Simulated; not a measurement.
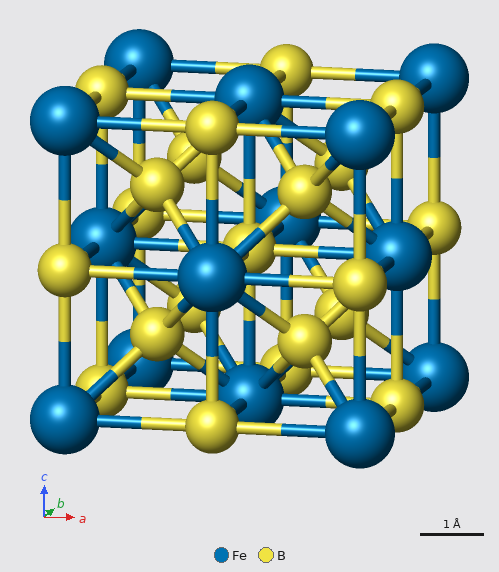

Starting structure of crystalline FeB₃ (a generated structure, set up in Fm-3m) (coarse preliminary run). Style: ball-and-stick. Shown: the conventional cell (4 times the calculation's cell), slightly off an axis. Lengths and directions refer to the drawn axes.

Theory: DFT PBE, scalar-relativistic, plane waves, PAW.

The input:
```yaml
crystal:
  lattice:
    - [0.0, 2.44771017, 2.44771017]
    - [2.44771017, 0.0, 2.44771017]
    - [2.44771017, 2.44771017, 0.0]
  atoms:
    - { symbol: Fe, position: [0.0, 0.0, 0.0], spin: 4.0 }
    - { symbol: B, position: [0.25, 0.25, 0.25] }
    - { symbol: B, position: [0.75, 0.75, 0.75] }
    - { symbol: B, position: [0.5, 0.5, 0.5] }
basis:
  ecutwfc: 420
kpoints:
  mp_grid: { grid: [6, 6, 6] }
hamiltonian:
  xc: pbe
scf:
  occupations: { method: gaussian, width: 0.1 }
  lower_state_search: "off"
output:
  forces: true
  stress: true
  eigenvalues: true
  populations: true
magnetization:
  spin_polarized: true
relax:
  adjacent_minimum: "off"
  f_tol: 0.04
  max_steps: 70
  cell: { stress_tol: 0.4 }
```

Launched with:
```bash
dft run input.yaml --threads 1 --pin off --max-ram 2560MiB --backend cpu --events-out ev --progress --plain --runs-dir out
```

### Predict the outcome.

Over 3 accepted moves (4 points after the start) the energy falls by 27.3 meV per atom. All forces vanish by symmetry, so only the cell relaxes. Pressure: −17.39 GPa at the start and −0.07 GPa at the end. The SCF was repeated once at an unchanged geometry on a basis and grid sized afresh for the cell, which shifted the energy by 0.6 meV per atom at most. No atom moves by more than 0.005 Å relative to the cell. The drawn cell changes as follows: a = b = c 4.895 → 4.788 Å (−2.2 %); the volume changes by −6.5 %. Some distances before and after: Fe1–B4 2.448 → 2.394 Å, Fe1–B2 2.120 → 2.073 Å. The space group stays Fm-3m (No. 225). The program noted that the starting moments weren't kept.

Final geometry:

```xyz
4
Lattice="0.0000 2.3938 2.3938 2.3938 0.0000 2.3938 2.3938 2.3938 0.0000" Properties=species:S:1:pos:R:3 pbc="T T T"
Fe    0.0000    0.0000    0.0000
B     1.1969    1.1969    1.1969
B     3.5907    3.5907    3.5907
B     2.3938    2.3938    2.3938
```

After the run, drawn alike:

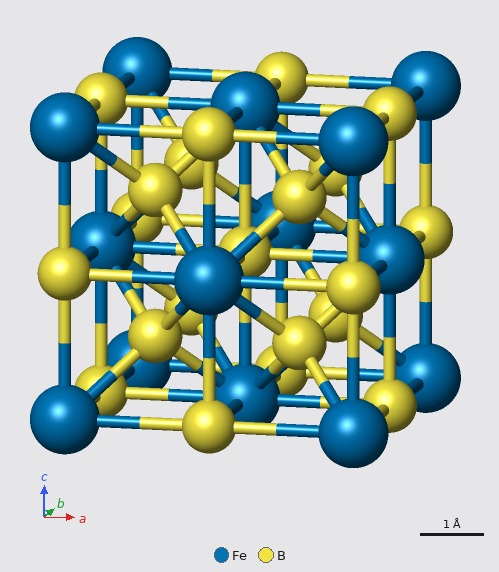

Run time: the PBE cell relaxation behind this (4 atoms in its input) took 16 s on one thread of Arm Neoverse N1, with a peak memory of 0.28 GiB. The host was shared, so the time is rough. The program was a development build.
